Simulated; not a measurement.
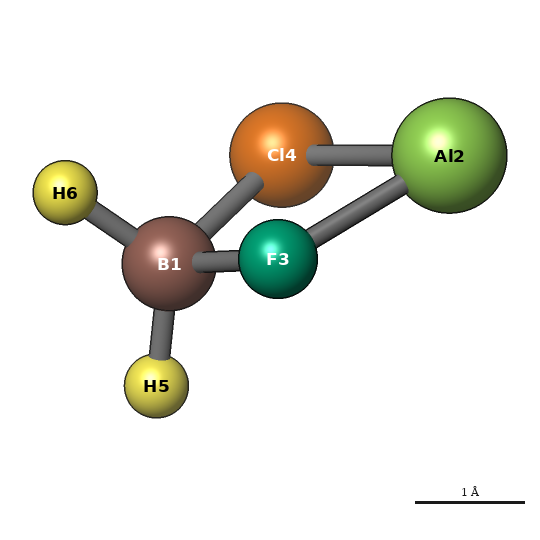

The atoms are numbered. The geometry was computed by an optimisation with PBE0-D4/def2-TZVP. No frequency run is at hand to confirm it as a minimum.

Estimate the angles F3–B1–Cl4, F3–B1–H5, Cl4–B1–H5, H5–B1–H6, F3–Al2–Cl4, B1–F3–Al2, B1–Cl4–Al2.

| angle | degrees |
| --- | --- |
| F3–B1–Cl4 | 98.3 |
| F3–B1–H5 | 109.6 |
| Cl4–B1–H5 | 108.0 |
| H5–B1–H6 | 121.0 |
| F3–Al2–Cl4 | 73.1 |
| B1–F3–Al2 | 110.2 |
| B1–Cl4–Al2 | 78.4 |

Time and hardware: the PBE0-D4/def2-TZVP run behind this (6 atoms in its input) took 9 s (wall time) on 2 threads of AMD EPYC 9R45. The host was shared, so the time is rough. The program was a development build.
